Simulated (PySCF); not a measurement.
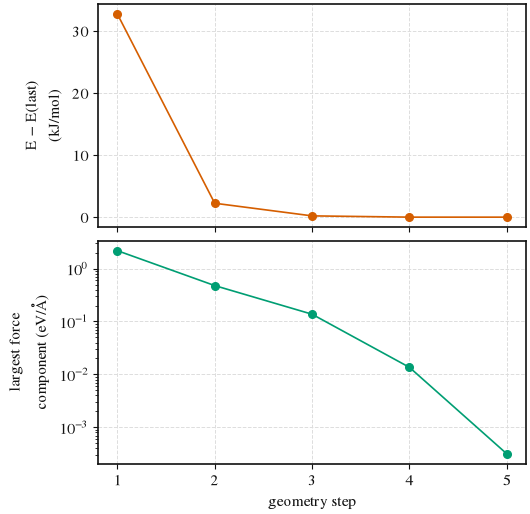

History of a geometry optimisation. The start has point group D∞h, which is kept. A held symmetry can leave a saddle point.

AtCl2- molecule (charge −1); RKS-based PBE0, At def2-TZVPD with ECP60, Cl def2-TZVPD; non-relativistic Hamiltonian with scalar-relativistic core potentials; density fitting in PySCF.

Question: How did the optimisation end?

Answer: The optimisation met its thresholds at geometry 5, counting the start as the first. The energy fell by about 33 kJ/mol from the first step to the last. The largest force component goes from about 2.2 eV/Å at the start to 3 × 10⁻⁴ eV/Å at the end.

Timing: the PySCF run behind this (3 atoms in its input) took 9.6 s (wall time) on 4 threads (processor not recorded).
